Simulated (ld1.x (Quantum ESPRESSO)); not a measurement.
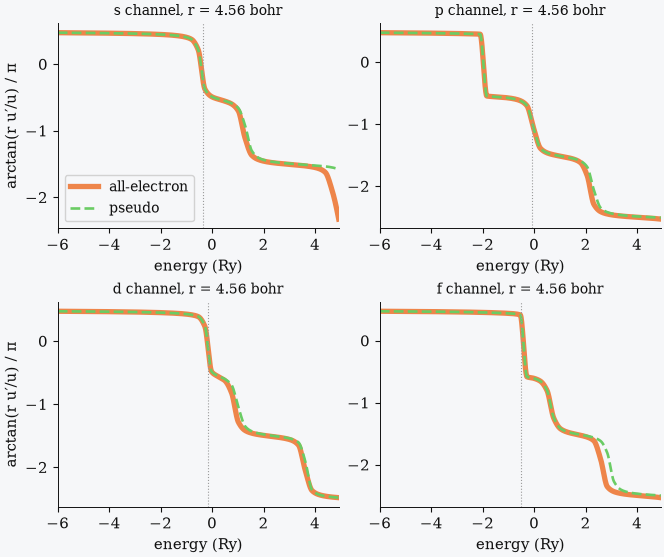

Unwrapped phase arctan(r u′/u) in units of π against energy, all-electron (solid) and pseudo (dashed); the pseudo phase is matched to the all-electron one at the reference energy. Here u = r R(r). A near-vertical step is a level narrower than the spacing of the points behind the curves. The dotted line marks the reference energy of the channel.

```json
{
 "Element": "curium (Cm)",
 "Generator": "ld1.x (Quantum ESPRESSO) 7.5",
 "Type": "PAW",
 "Functional": "PBEsol",
 "Relativity": "scalar-relativistic",
 "Frozen core": "[Xe] 4f14 5d10",
 "Valence charge": "18",
 "Reference configuration": "5f7 6s2 6p6 6d1 7s2 7p0",
 "Partial waves": "6s (bound): rcutus 2.00 bohr; 7s (bound): rcutus 2.00 bohr; 6p (bound): rcutus 2.85 bohr; 7p (bound, empty): rcutus 2.85 bohr; 6d (bound): rcutus 4.10 bohr; 6d channel at 4.4 Ry: rcutus 4.10 bohr; 5f (bound): rcutus 1.25 bohr; 5f channel at -0.05 Ry: rcutus 1.25 bohr",
 "Local potential": "all-electron potential smoothed inside 4.18 bohr (lloc = -1)",
 "Core correction": "a·sin(br)/r model core, default radius (core density twice the valence density)",
 "Augmentation charge": "BESSEL, radius 0.75 bohr"
}
```

Which channel departs first above its reference energy?

Answer. The d channel: its phase error passes 0.05 rad 0.6 Ry above its reference energy, against 1.2 Ry for s.

Is there a sign of a ghost state?

Answer. Going away from the reference energies, the phases part by more than π/2 in: s at about 4.8 Ry (above its reference energy, pseudo phase higher); f at about 2.7 Ry (above its reference energy, pseudo phase higher). Such a step is either a state that only one of the two atoms has or an ordinary level shifted in energy. The separate test gives: no ghost state below the valence levels in the s, p, d, f channels.

Timing: the run behind this needed 2.2 s (wall time) on one thread (processor not recorded).
